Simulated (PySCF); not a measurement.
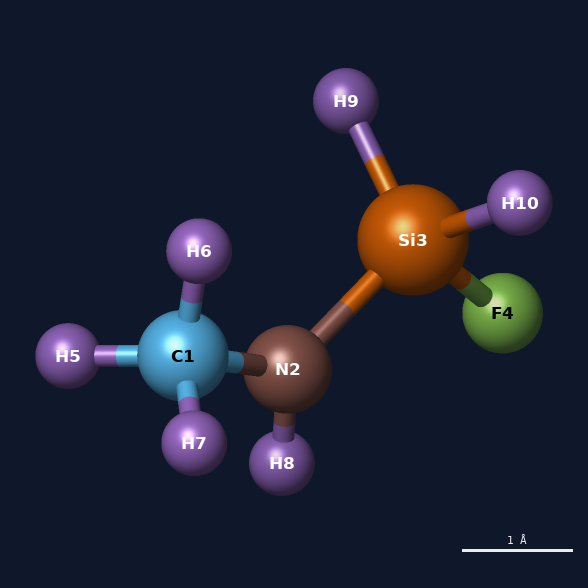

The view is orthographic, and the bar gives the scale. Computed geometry: PBE0-D3(BJ)/def2-SVP optimisation. No frequency run is at hand to confirm it as a minimum.

Give an XYZ file in the frame of the picture: x to the right, y up, z towards the viewer, origin at the mean of the atomic positions.

```xyz
10
CH6FNSi
C   -1.06  -0.42   0.86
N   -0.11  -0.55  -0.21
Si   1.04   0.63  -0.69
F    1.85  -0.03  -1.93
H   -2.11  -0.42   0.51
H   -0.92   0.53   1.39
H   -0.96  -1.22   1.62
H   -0.16  -1.40  -0.75
H    0.42   1.90  -1.19
H    2.01   0.97   0.39
```

Cost: the PBE0-D3(BJ)/def2-SVP geometry optimisation behind this (10 atoms in its input) needed 12 s of wall time on one thread (processor not recorded).
